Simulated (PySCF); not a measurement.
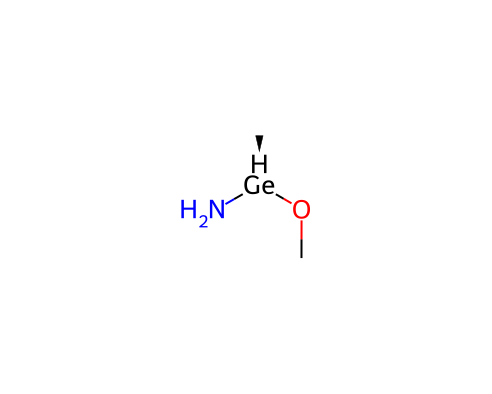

Question: Transcribe the drawing into SMILES.

Answer: C[O][Ge@H]([CH3])[NH2]

Question: What is the molecular formula?

Answer: C2H9GeNO.

Question: An optimisation with GFN2-xTB gave a structure of which point group?

Answer: C1.

The parts below concern this one geometry. Atoms keep their numbers from picture to picture. The geometry was computed by an optimisation with GFN2-xTB. No frequency run is at hand to confirm it as a minimum.

**Shape**

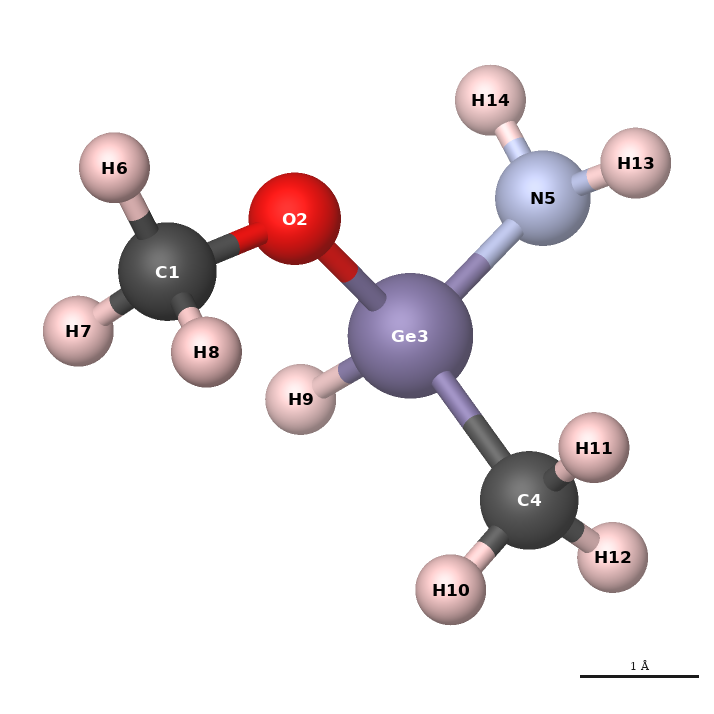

No frequency run is at hand to confirm it as a minimum.

What are the angles C1–O2–Ge3, O2–C1–H6, O2–C1–H8, O2–Ge3–C4, O2–Ge3–H9, Ge3–C4–H10, Ge3–C4–H11, Ge3–C4–H12, Ge3–N5–H13, Ge3–N5–H14, C4–Ge3–N5, C4–Ge3–H9?

| angle | degrees |
| --- | --- |
| C1–O2–Ge3 | 126.3 |
| O2–C1–H6 | 107.1 |
| O2–C1–H8 | 111.5 |
| O2–Ge3–C4 | 111.2 |
| O2–Ge3–H9 | 107.6 |
| Ge3–C4–H10 | 111.3 |
| Ge3–C4–H11 | 109.9 |
| Ge3–C4–H12 | 110.2 |
| Ge3–N5–H13 | 115.2 |
| Ge3–N5–H14 | 114.8 |
| C4–Ge3–N5 | 111.0 |
| C4–Ge3–H9 | 114.1 |

**Dipole moment**

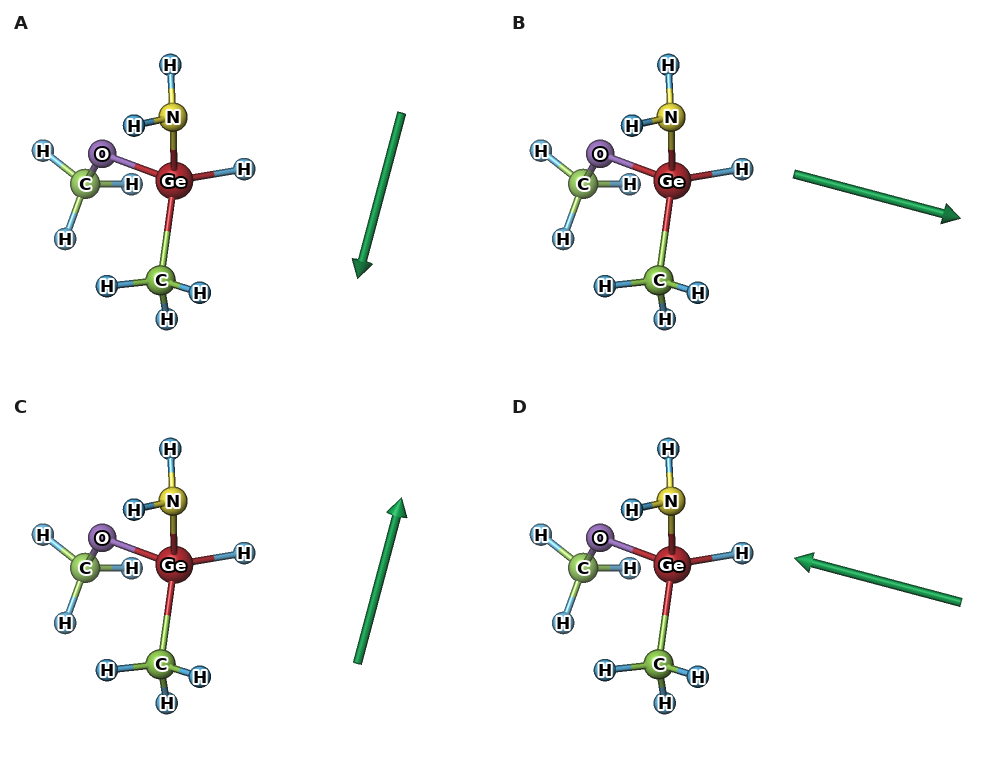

The same molecule four times, each with an arrow. No frequency run is at hand to confirm it as a minimum. Method: CAM-B3LYP/def2-SVPD, gas phase (PySCF 2.14.0).

Question: Which arrow points along the dipole moment, from the negative to the positive end?

Answer: A. The dipole moment is 1.08 D.

**Excitation**

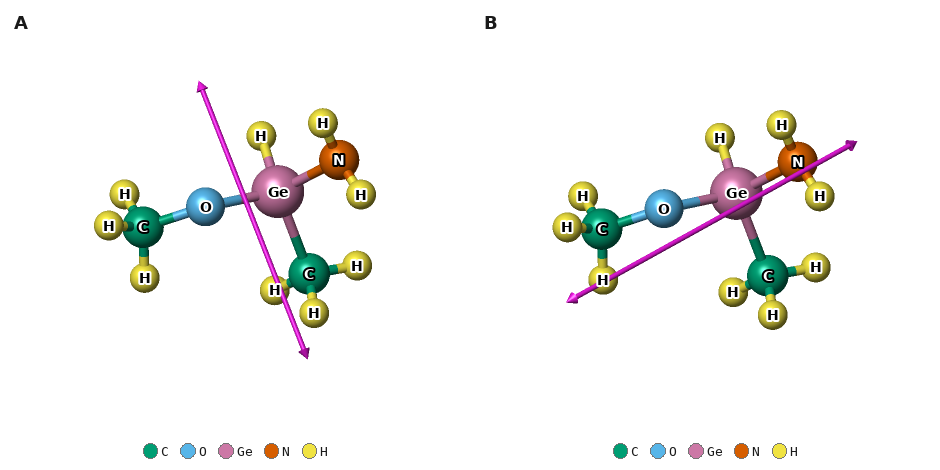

The double arrows show the directions of two transition dipoles from the ground state (lengths mean nothing). No frequency run is at hand to confirm it as a minimum. Method: TDDFT CAM-B3LYP/def2-SVPD, vertical, gas phase, core orbitals frozen in the response (PySCF 2.14.0).

Question: One belongs to singlet state 1 and one to singlet state 6. Which is which?

Answer: A: state 6, 7.91 eV (157 nm), oscillator strength 0.066, of mixed character, with the largest part HOMO → LUMO+2 (weight 0.34).
B: state 1, 6.79 eV (183 nm), oscillator strength 0.045, of mixed character, with the largest part HOMO−1 → LUMO (weight 0.34).

**Polarisability**

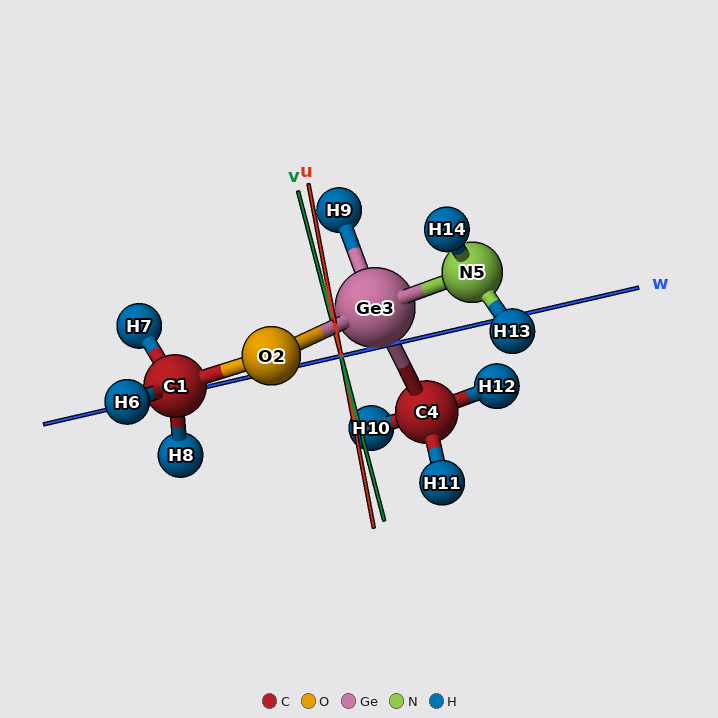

The lines u, v and w are the principal axes of the static dipole polarisability. No frequency run is at hand to confirm it as a minimum. Level of theory: CAM-B3LYP/def2-SVPD (PySCF 2.14.0).

Question: Along which axis is the molecule most polarisable, and along which least?

Answer: Most along w (close to the long direction C1···N5), least along v.

Question: Give the three principal values.

Answer: u 68.6, v 60.4, w 73.0 bohr³; mean 67.3, anisotropy 11.0 bohr³.

The geometry is semi-empirical. Around Ge such bond lengths and angles can be off by a tenth of an ångström or more and by several degrees, and values that hang on the shape move with them.

Timing: the TDDFT CAM-B3LYP/def2-SVPD run behind this (14 atoms in its input) took 75 s of wall time on one thread (processor not recorded).
